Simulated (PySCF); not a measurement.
# C₃H₈O₄S₂Si (SMILES CS(=O)(=O)COC(=S)O[SiH3]): what the fields show

Input

```
{"job": {"kind": "nmr", "xc": "PBE0", "basis": "pcSseg-1"}, "charge": 0, "multiplicity": 1}
C     -2.658556     0.729844     0.295800
S     -1.465895    -0.506153    -0.262970
O     -2.152862    -1.676421    -0.727525
O     -0.529822     0.127358    -1.146475
C     -0.563854    -0.918762     1.297871
O      0.091494     0.264976     1.640651
C      1.173340     0.608836     0.915778
S      1.659093     2.154077     0.964057
O      1.771125    -0.346455     0.272488
Si     2.924617    -0.107788    -0.913966
H     -3.402641     0.232109     0.902579
H     -3.109999     1.167964    -0.585357
H     -2.114057     1.480139     0.854743
H      0.111924    -1.754187     1.111502
H     -1.285549    -1.147309     2.077018
H      4.086551     0.509510    -0.281378
H      3.116546    -1.520300    -1.210460
H      2.339786     0.708879    -1.960970
```

Launched as:

```sh
OMP_NUM_THREADS=1 python probes_run.py task.json out
```

Geometry: GFN2-xTB.

All numbers below come from PBE0/pcSseg-1, SCF density, gas phase, non-relativistic (PySCF).

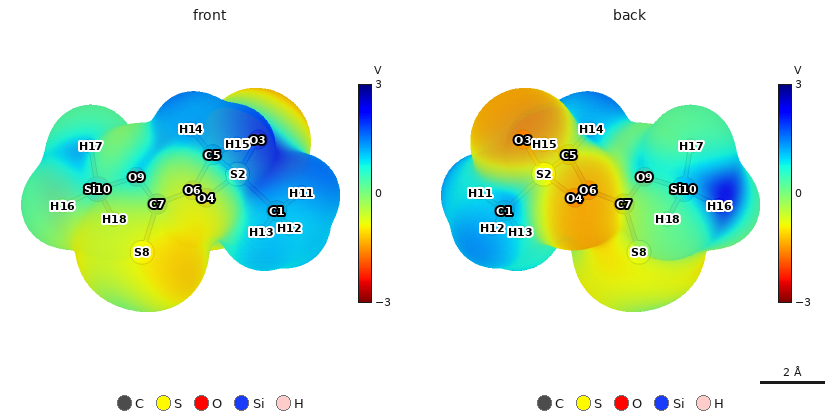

Figure 1. The molecular electrostatic potential painted on the density surface at 0.002 e/bohr³, seen from the front and from behind; the colour scale runs from red (negative) to blue (positive).

**Where is the surface potential most negative and most positive?**

The most negative region (about −1.5 V) lies over O3, the most positive (about +2.0 V) over C1, S2, Si10 and H15. O3 is a likely acceptor of a hydrogen bond.

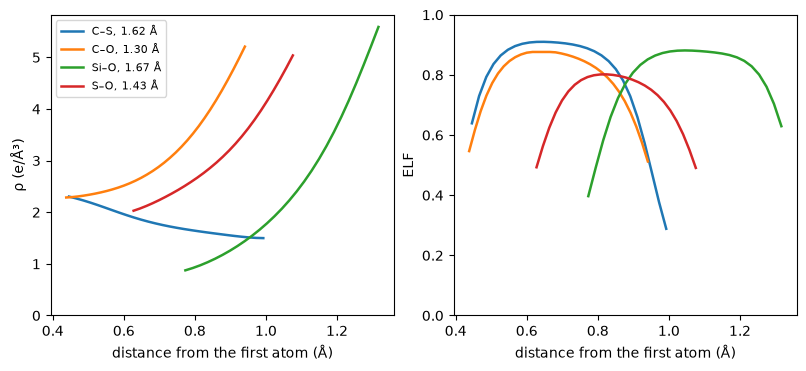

Figure 2. Electron density and ELF along straight lines between neighbouring atoms. The curves leave out the atomic cores.

**Compare the contacts.**

C–S (1.62 Å): ρ is about 1.6 e/Å³ halfway; the ELF peaks at about 0.90 between the atoms, as expected for a covalent bond.
C–O (1.30 Å): ρ at the midpoint is about 2.7 e/Å³; the ELF peaks at about 0.90 between the atoms; a polar covalent bond.
Si–O (1.67 Å): ρ at the midpoint is about 1 e/Å³; the ELF peaks at about 0.90 between the atoms: a shared but strongly polarised pair.
S–O (1.43 Å): ρ at the midpoint is about 2.3 e/Å³; the ELF peaks at about 0.80 between the atoms: a short, strongly polar bond.

The PBE0/pcSseg-1 NMR shielding run behind this (18 atoms in its input) took 2 min of wall time on one thread of Arm Neoverse N1, with a peak memory of 1.1 GiB. The host was shared with other jobs, which can slow a run.
